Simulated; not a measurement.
# Layer-resolved density of states of Sr/Ru(0001)

The density of states of Sr/Ru(0001), projected onto the atoms of each layer (PBE, 7 × 7 k-points in the plane). Symbols along the top name the layers, the dashed line is the Fermi level. The brightest or darkest 1 % of values share one colour.

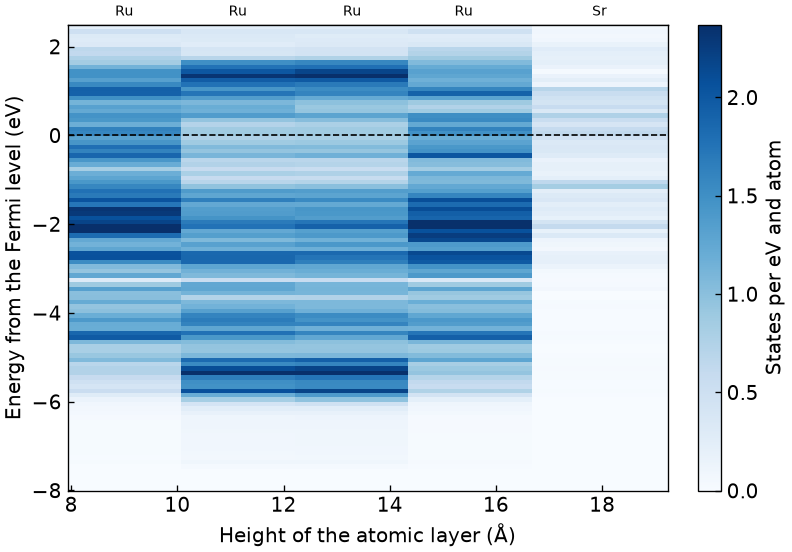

The filled Sr states in this window gather around −1.4 eV: 55 % of them lie within 0.75 eV of it. Within 1 eV of the Fermi level the Ru layer at 9.0 Å has the most states, 1.42 per eV and atom, and the Sr layer at 18.0 Å (one atom a cell, where full layers have four) the fewest, 0.41. There is one Sr atom to 25.3 Å² of surface. Sr sits on the upper face alone, in hcp hollows; whether it would rather sit elsewhere isn't told here. The lower face is bare. Only some of the empty bands were computed, so the map stops below the last of them and may lack states near its top.

Measured cost: 3.5 min on 4 threads of Arm Neoverse V2, shared host (relaxation of atoms and DOS, PBE, SrRu16, 17 atoms, k-mesh 7×7×1, cutoff 420 eV).
